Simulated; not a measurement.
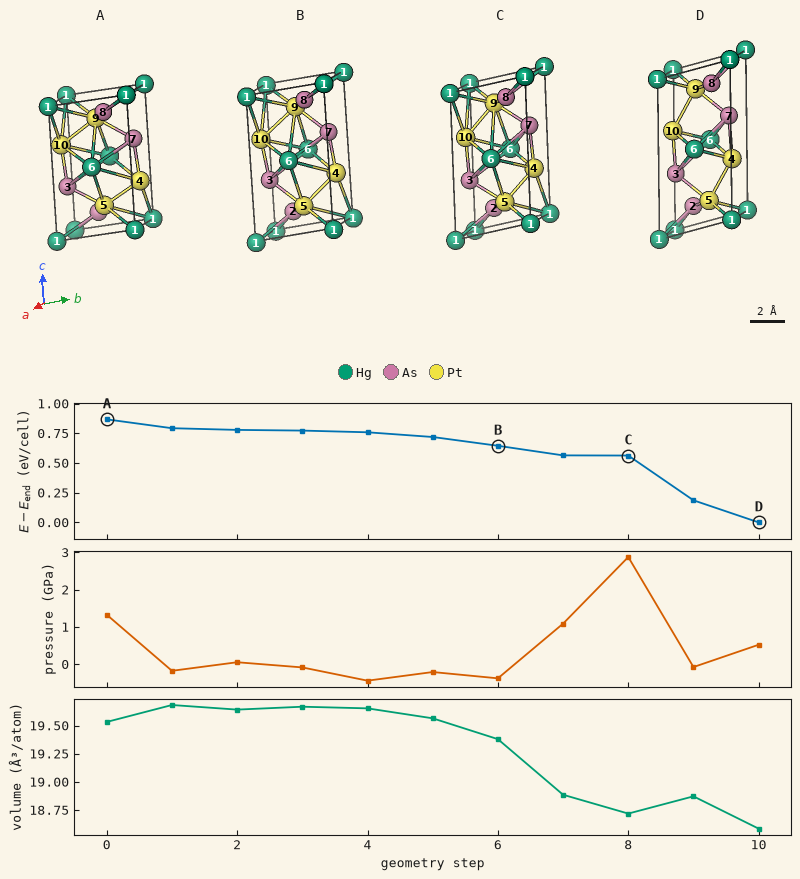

Frames of a relaxation of a crystal of HgAs$_{2}$Pt$_{2}$ (built on the BaCu2S2-139 type type), marked on the history of the run. The picture is a ball-and-stick view of the cell of the calculation, reduced to other axes, seen slightly off an axis. Lengths and directions refer to the drawn axes.

Case: shaken.

All numbers below come from DFT, PBEsol, plane waves, PAW.

Input
```yaml
crystal:
  lattice:
    - [-2.1954092745, 2.1748643818, 4.9393399878]
    - [4.5182207517, -4.493618987, 10.0003089784]
    - [2.1904928419, 2.2418930609, -4.9715952642]
  atoms:
    - { symbol: Hg, position: [0.0011442738, -0.0012297739, 0.0017910633] }
    - { symbol: As, position: [0.7513812734, 0.1219164981, 0.5016777565] }
    - { symbol: As, position: [0.2571833814, 0.3749248789, 0.5125840463] }
    - { symbol: Pt, position: [0.6190524507, 0.3139230444, -0.0152108488] }
    - { symbol: Pt, position: [0.3623072648, 0.1888334651, 0.0108078028] }
    - { symbol: Hg, position: [0.002921627, 0.5063110513, 0.0118456601] }
    - { symbol: As, position: [0.7501394399, 0.6246736989, 0.5012319429] }
    - { symbol: As, position: [0.2567166387, 0.8829143411, 0.5100227658] }
    - { symbol: Pt, position: [0.6408688738, 0.8236127676, 0.0205794761] }
    - { symbol: Pt, position: [0.3562666878, 0.6797420743, -0.0070734887] }
kpoints:
  mp_grid: { grid: [6, 6, 6] }
hamiltonian:
  xc: pbesol
scf:
  occupations: { method: fermi_dirac, width: 0.05 }
relax:
  f_tol: 0.01
  cell: {}
  max_steps: 120
```

Launched with:
```bash
dft run input.yaml --threads 2 --pin off --max-ram 2211MiB --backend cpu --events-out ev --progress --plain --runs-dir out
```

What happens along the run?

Answer. The run was cut off at its time limit before the relaxation converged, so the last structure is only a point on the way. The energy falls by 0.867 eV per cell of the calculation in 10 geometry steps. Largest force component: 0.58 eV/Å at the start, 0.37 eV/Å at the end. Pressure: 1.33 GPa at the start and 0.52 GPa at the end. The atom that moves furthest relative to the cell is Pt4 (0.48 Å along [1 −3 2]). Largest moves by element: Pt 0.48 Å, As 0.28 Å, Hg 0.04 Å. Cell: a 4.417 → 3.910 Å (−11.5 %), b 5.826 → 5.504 Å (−5.5 %), c 8.637 → 10.062 Å (+16.5 %), α 73.1° → 66.9°, β 75.8° → 78.9°, γ 68.4° → 69.2°. Volume −4.9 %. Some distances before and after: Hg1–Pt5 3.440 → 2.756 Å, Pt4–Hg6 3.464 → 2.787 Å, Hg6–Pt10 3.392 → 2.730 Å, Hg1–Pt9 3.362 → 2.751 Å. Among the angles between lasting bonds that change: As3–Pt5–Pt4 119.2° → 81.7°, As2–Pt4–Pt5 118.3° → 81.1°, As7–Pt9–Pt10 114.6° → 81.6°. The space group stays P1 (No. 1). Cost: 25 min on 2 threads of Arm Neoverse V2, with other jobs on the host, peak memory 1.8 GiB. From step 0 to 6: Pt5 moves most (0.30 Å), volume −0.8 %, energy −0.222 eV per cell of the calculation. From step 6 to 8: Pt9 moves most (0.23 Å), volume −3.4 %, energy −82.1 meV per cell of the calculation. From step 8 to 10: Pt5 moves most (0.29 Å), volume −0.7 %, energy −0.563 eV per cell of the calculation.
